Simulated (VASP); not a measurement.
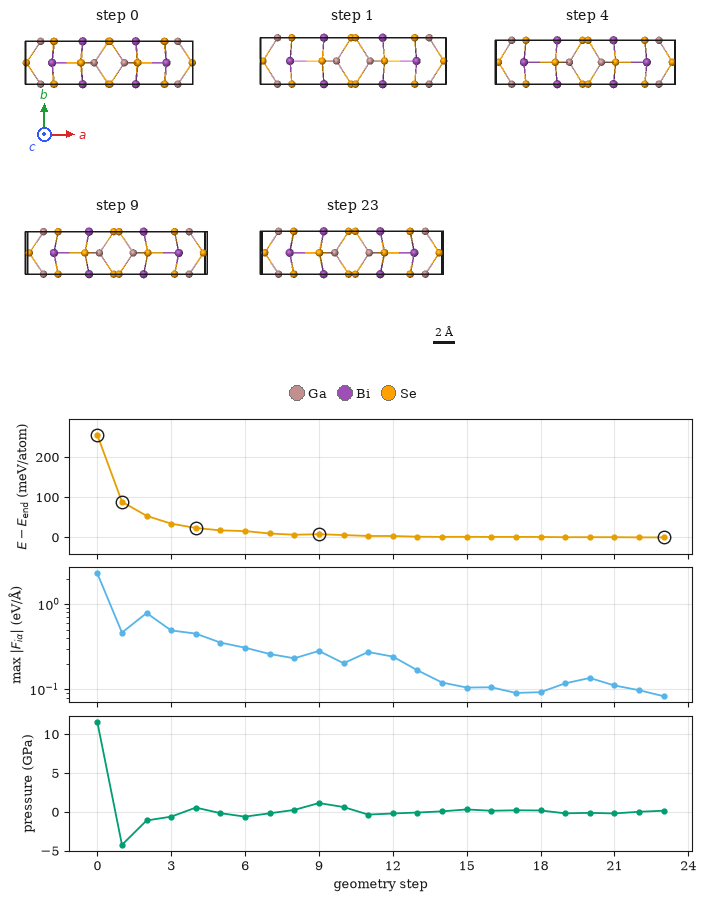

Frames of a relaxation of a crystal of GaBiSe3 (a generated structure, set up in C2/m), marked on the history of the run. The picture is a ball-and-stick view of the conventional cell (2 times the calculation's cell), seen along the c axis. Lengths and directions refer to the drawn axes.

The run lets cell and atoms move.

Method: Kohn-Sham DFT of a periodic cell, PBE, VASP PAW PBE potentials, recommended (VASP 6.6.1).

Input file:
```
PREC     = Normal         # precision mode
ENCUT    = 520            # plane-wave cutoff, eV
EDIFF    = 1E-4           # SCF threshold, eV
ISMEAR   = 0              # smearing method
SIGMA    = 0.15           # smearing width, eV
LREAL    = Auto         
LASPH    = True           # aspherical terms in the spheres
NELM     = 60             # most SCF steps
ALGO     = Fast           # electronic algorithm
ISIF     = 3              # what is computed and relaxed
LWAVE    = False          # write WAVECAR
LCHARG   = False          # write CHGCAR
GGA      = PE             # functional
IBRION   = 2              # ionic algorithm
NSW      = 24             # ionic steps
EDIFFG   = -0.08          # ionic threshold
KPAR     = 2
```

Command:
```bash
cat potpaw_PBE.64/Ga_d/POTCAR potpaw_PBE.64/Bi_d/POTCAR potpaw_PBE.64/Se/POTCAR > POTCAR
mpirun -np 2 vasp_std > vasp.out
```

What happens along the run?

Answer. The relaxation stopped without meeting its thresholds, so the last structure isn't shown to be converged. The energy falls by 255 meV per atom in 23 geometry steps. The largest force component goes from 2.3 to 0.083 eV/Å. Pressure: 11.57 GPa at the start and 0.17 GPa at the end. The largest moves relative to the cell, 0.39 Å, are those of Se atoms. Largest moves by element: Se 0.39 Å, Ga 0.10 Å, Bi 0.07 Å. Cell: a 16.500 → 17.759 Å (+7.6 %), b 4.100 → 4.102 Å (+0.1 %), c 7.800 → 8.098 Å (+3.8 %), β 103.7° → 101.1°. Volume +12.9 %. Among the contacts that change: Bi–Se 2.617 → 3.044 Å, Bi–Se 2.797 → 3.059 Å, Bi–Se 2.665 → 2.871 Å, Bi–Se 2.730 → 2.887 Å. Bond angles that change, for instance: Se–Ga–Se 117.7° → 103.5°, Bi–Se–Bi 94.2° → 84.2°, Se–Bi–Se 94.2° → 84.2°. The space group stays C2/m (No. 12). The volume changes by over a tenth within one run on a fixed set of plane waves, so the end point should be relaxed again from the new cell. From step 0 to 1: Se atoms move most (0.12 Å), volume +29.2 %, energy −166 meV per atom. From step 1 to 4: Se atoms move most (0.06 Å), volume −11.6 %, energy −65.3 meV per atom. From step 4 to 9: Se atoms move most (0.20 Å), volume −2.9 %, energy −15.5 meV per atom. From step 9 to 23: Se atoms move most (0.08 Å), volume +1.9 %, energy −8.0 meV per atom.

```
step  E − E(0), meV/atom  largest force component, eV/Å  pressure, GPa  volume, Å³/atom
   0                0.00                         2.2958          11.57           25.633
   1             -166.22                         0.4637          -4.22           33.120
   2             -201.27                         0.7872          -1.09           30.480
   3             -220.81                         0.4915          -0.60           29.971
   4             -231.51                         0.4513           0.57           29.271
   5             -237.56                         0.3535          -0.15           29.597
   6             -239.24                         0.3081          -0.60           29.800
   7             -245.29                         0.2599          -0.16           29.424
   8             -248.43                         0.2313           0.27           29.085
   9             -247.02                         0.2824           1.15           28.409
  10             -249.19                         0.2023           0.64           28.854
  11             -251.46                         0.2741          -0.33           29.227
  12             -251.54                         0.2423          -0.19           29.165
  13             -253.27                         0.1672          -0.07           29.056
  14             -253.74                         0.1200           0.08           28.993
  15             -253.62                         0.1048           0.33           28.866
  16             -253.85                         0.1055           0.16           28.957
  17             -253.83                         0.0906           0.22           28.911
  18             -253.87                         0.0924           0.20           28.936
  19             -254.50                         0.1174          -0.17           29.143
  20             -254.49                         0.1358          -0.11           29.113
  21             -254.50                         0.1109          -0.19           29.131
  22             -254.98                         0.0976           0.03           28.984
  23             -255.00                         0.0829           0.17           28.948
```

Run time: the PBE cell relaxation behind this (10 atoms in its input) lasted 34 min of wall time on 2 MPI ranks of AMD EPYC 7R13 (Zen 3). The host was shared, so the time is rough.
